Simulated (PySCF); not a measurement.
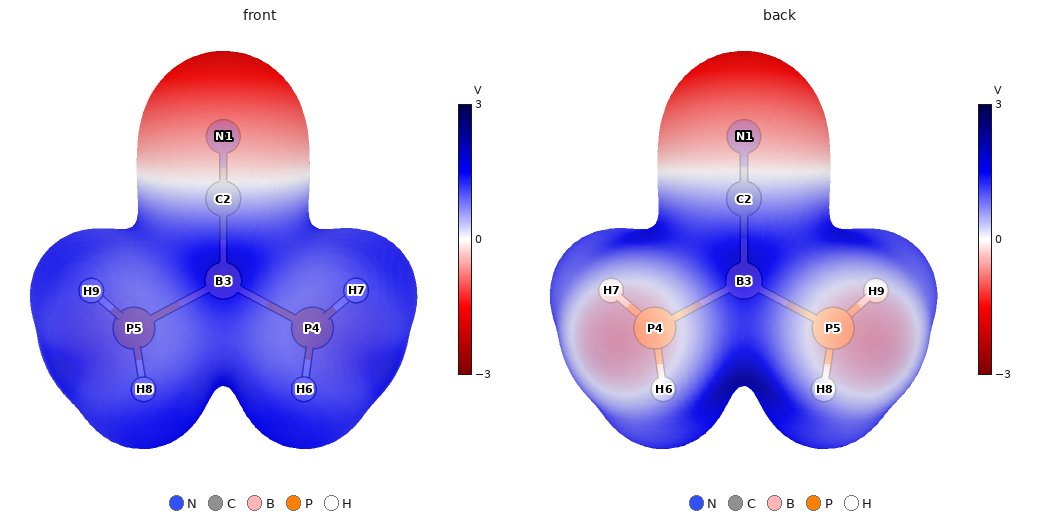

*CH₄BNP₂. The molecular electrostatic potential painted on the density surface at 0.004 e/bohr³, seen from the front and from behind; the colour scale runs from red (negative) to blue (positive).*

Geometry: GFN2-xTB.

Theory: PBE0/pcSseg-1, SCF density, gas phase, non-relativistic (PySCF 2.14.0).

```yaml
atoms:
  - { symbol: N, position_ang: [0.3392, 2.8365, 0.2611] }
  - { symbol: C, position_ang: [0.1663, 1.7240, 0.0251] }
  - { symbol: B, position_ang: [-0.0394, 0.2441, -0.2094] }
  - { symbol: P, position_ang: [1.3496, -0.7258, -1.0133] }
  - { symbol: P, position_ang: [-1.7786, -0.4419, -0.0603] }
  - { symbol: H, position_ang: [1.2745, -1.9255, -0.3271] }
  - { symbol: H, position_ang: [2.4395, -0.2291, -0.3234] }
  - { symbol: H, position_ang: [-1.5342, -1.6696, 0.5309] }
  - { symbol: H, position_ang: [-2.2033, 0.1933, 1.0913] }
```

Q: Where is the surface potential most negative and most positive?

A: The most negative region (about −1.9 V) lies over N1, the most positive (about +2.2 V) over B3, P4 and P5. N1 is a likely acceptor of a hydrogen bond.

The PBE0/pcSseg-1 NMR shielding run behind this (9 atoms in its input) took 39 s of wall time on one thread of Intel Xeon at 2.5 GHz, with a peak memory of 0.57 GiB. The host was shared with other jobs.
